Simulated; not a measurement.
# AlH3S (SMILES [AlH2][SH]) at wB97X/STO-3G

Aim: the electronic atomisation energy of AlH3S at wB97X/STO-3G, from 4 runs. 

Program for the calculation: unnamed code.

52 further runs of the same task are left out: 52 set aside as unsound or not needed.

### Step 1. The structure to begin with

AlH3S: 5 atoms, total charge 0, spin state singlet. SMILES: `[AlH2][SH]`. The coordinates come from a PBE0-D4/def2-TZVP relaxation.

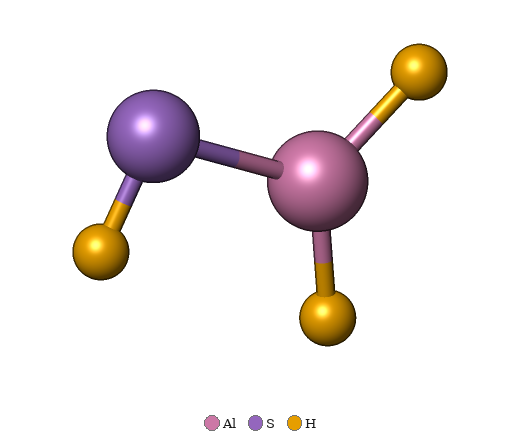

The structure, seen from a chosen angle (aluminium pink, sulfur purple, hydrogen amber).

### Step 2. The energy at wB97X/STO-3G

molecule.yaml

```yaml
crystal:
  periodic: [false, false, false]
  atoms:
    - symbol: Al
      position_ang: [-0.616100, -0.064200, -0.181700]
    - symbol: S
      position_ang: [1.129100, -0.343100, 1.096600]
    - symbol: H
      position_ang: [-1.981700, -0.650100, 0.351100]
    - symbol: H
      position_ang: [-0.441100, 0.696000, -1.556400]
    - symbol: H
      position_ang: [1.959700, 0.287800, 0.249000]
basis:
  gaussian: {orbitals: STO-3G}
hamiltonian: {xc: {name: wB97X}}
accuracy: high
```

Launch:

```
dft run molecule.yaml --threads 1 --pin off --max-ram 2610MiB --events-out events.jsonl --progress --plain --runs-dir runs
```

The log of the run:

```text
Warning: RAYON_NUM_THREADS=1 ignored (pool sized by the plan → 1); use --threads N
Functional definition: wB97X
  name "wB97X"
  parameter omega = 0.3/bohr
  parameter cx = 0.157706
  parameter cx1 = 0.726479
  parameter cx2 = 1.04760
  parameter cx3 = -5.70635
  parameter cx4 = 13.2794
  parameter css1 = -4.33879
  parameter css2 = 18.2308
  parameter css3 = -31.7430
  parameter css4 = 17.2901
  parameter cos1 = 2.37031
  parameter cos2 = -11.3995
  parameter cos3 = 6.58405
  parameter cos4 = -3.78132
  exchange = spin_sum(e_x_unif_sr(omega)*poly(b97_u_x, 1 - cx, cx1, cx2, cx3, cx4)) + cx*exact_x_sr(omega)
      + exact_x_lr(omega)
  correlation = spin_sum(e_c_pw_same_spin*poly(b97_u_same, 1, css1, css2, css3, css4))
      + integral(e_c_pw_opposite_spin*poly(b97_u_opposite, 1, cos1, cos2, cos3, cos4))
363 factors; integrals over basis functions are off by at most 8.9e-9 eV
145 factors; integrals over basis functions are off by at most 1.4e-9 eV
mean field evaluation 1: about -17279.9202 eV, gradient 1.9e1 eV
mean field evaluation 2: about -17281.2874 eV, gradient 8.1e0 eV
mean field evaluation 4: about -17281.5063 eV, gradient 1.1e-1 eV
mean field evaluation 8: about -17281.4626 eV, gradient 6.2e-4 eV
mean field evaluation 16: about -17281.4626 eV, gradient 2.1e-8 eV
mean field -17281.46257099 eV, -635.0820356880 hartree, gradient 2.1e-8 eV, S^2 0.000000; 0 other end points of the search recorded, 0 dependent functions left out
reference -17281.46256929 eV, -635.0820356255 hartree; 16, 16 occupied and 5, 5 virtual orbitals, 363 factors
Total energy: -17281.46256929 eV, -635.0820356255 hartree
```

Run time: 5.4 s. Hardware: 1 thread of Arm Neoverse V1, shared host; peak memory 0.26 GiB.

### Step 3. The Al atom, same level

run.yaml

```yaml
crystal:
  periodic: [false, false, false]
  atoms:
    - {symbol: Al, position_ang: [0.000000, 0.000000, 0.000000]}
basis:
  gaussian: {orbitals: STO-3G}
accuracy: high
magnetization: {spin_polarized: true, initial_magnetization: 1}
hamiltonian: {xc: {name: wB97X}}
```

Run the same way, it converges to -239.31015 Eh (log not shown).

### Step 4. The H atom

run.yaml

```yaml
basis:
  gaussian: {orbitals: STO-3G}
crystal:
  periodic: [false, false, false]
  atoms:
    - {symbol: H, position_ang: [0.000000, 0.000000, 0.000000]}
magnetization: {spin_polarized: true, initial_magnetization: 1}
hamiltonian: {xc: {name: wB97X}}
accuracy: high
```

Run the same way, it converges to -0.46692 Eh (log not shown).

### Step 5. The S atom at the same level

molecule.yaml

```yaml
crystal:
  periodic: [false, false, false]
  atoms:
    - {symbol: S, position_ang: [0.000000, 0.000000, 0.000000]}
basis:
  gaussian:
    orbitals: STO-3G
magnetization:
  spin_polarized: true
  initial_magnetization: 2
hamiltonian:
  xc: {name: wB97X}
accuracy: high
```

Run the same way, it converges to -393.67757 Eh (log not shown).

### Step 6. What came out

At wB97X/STO-3G:

| quantity | value |
| --- | --- |
| molecule: total energy | -635.08204 Eh |
| Al atom: total energy | -239.31015 Eh |
| Al atom: ⟨S²⟩ | 0.750 |
| H atom: total energy | -0.46692 Eh |
| H atom: ⟨S²⟩ | 0.750 |
| S atom: total energy | -393.67757 Eh |
| S atom: ⟨S²⟩ | 2.000 |
| electronic atomisation energy | 18.873 eV |

**Reading.** Taking the molecule apart into free atoms costs 18.87 eV (1821 kJ/mol), before zero-point energy and without spin-orbit coupling. In a minimal basis such a difference can be off by several eV, whatever the method.
